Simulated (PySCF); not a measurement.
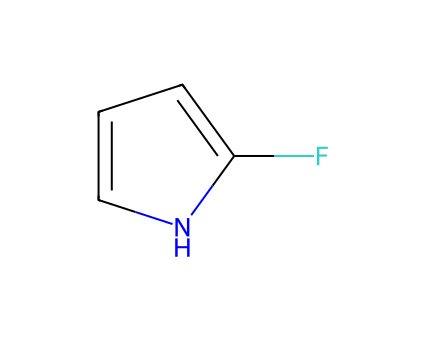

The drawing above gives the connectivity. The geometry was computed by an optimisation with PBE0-D3(BJ)/def2-SVP. No frequency run is at hand to confirm it as a minimum.

What does the molecule look like in three dimensions?

Formula C4H4FN. As SMILES it reads `Fc1ccc[nH]1`. Independent rings (smallest set): 1 of 5 members, 1 of them aromatic. Among its groups: C–F bond. The point group is Cs. All atoms lie on one plane. Coordination: 4 C trigonal planar; 1 N trigonal planar.

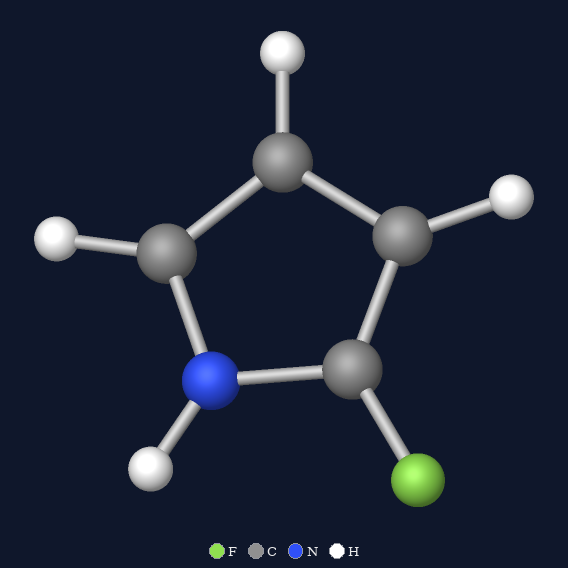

Time and hardware: the PBE0-D3(BJ)/def2-SVP geometry optimisation behind this (10 atoms in its input) took 17 s on one thread (processor not recorded).
